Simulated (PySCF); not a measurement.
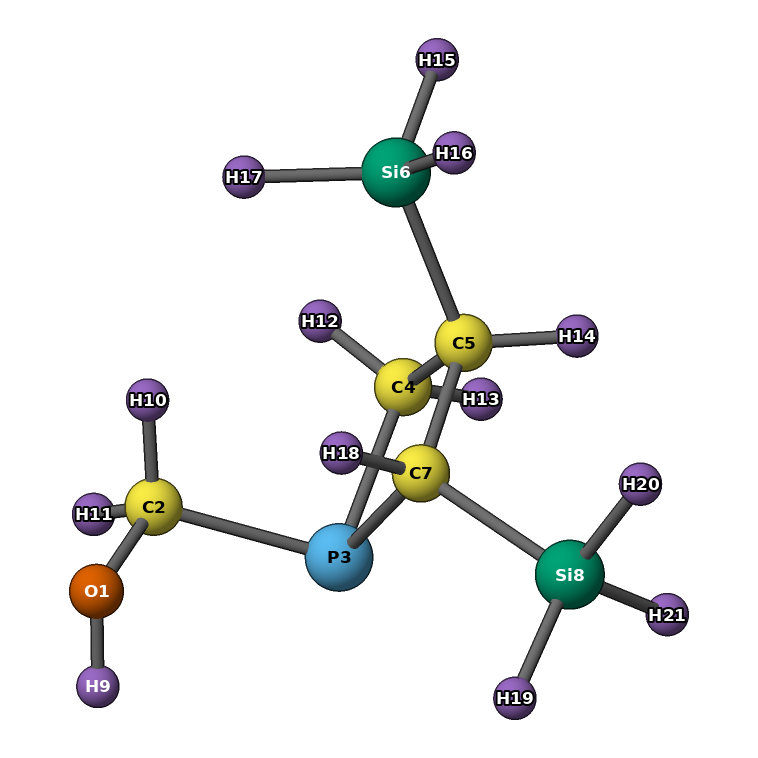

The questions are on isotropic NMR shieldings of the H atoms. The geometry was computed by an optimisation with GFN2-xTB. No frequency run is at hand to confirm it as a minimum. Method: GIAO PBE0/pcSseg-1 NMR shielding, non-relativistic, gas phase (PySCF 2.14.0).

List the isotropic NMR shieldings of the H atoms.

```tsv
atom	σ (ppm)
H9	31.83
H10	26.95
H11	26.97
H12	30.27
H13	29.34
H14	29.09
H15	27.79
H16	27.77
H17	27.65
H18	30.02
H19	27.85
H20	27.71
H21	27.67
```

The geometry is semi-empirical. Around P, Si such bond lengths and angles can be off by a tenth of an ångström or more and by several degrees, and values that hang on the shape move with them.

The PBE0/pcSseg-1 NMR shielding run behind this (21 atoms in its input) took 1.9 min of wall time on one thread (processor not recorded).
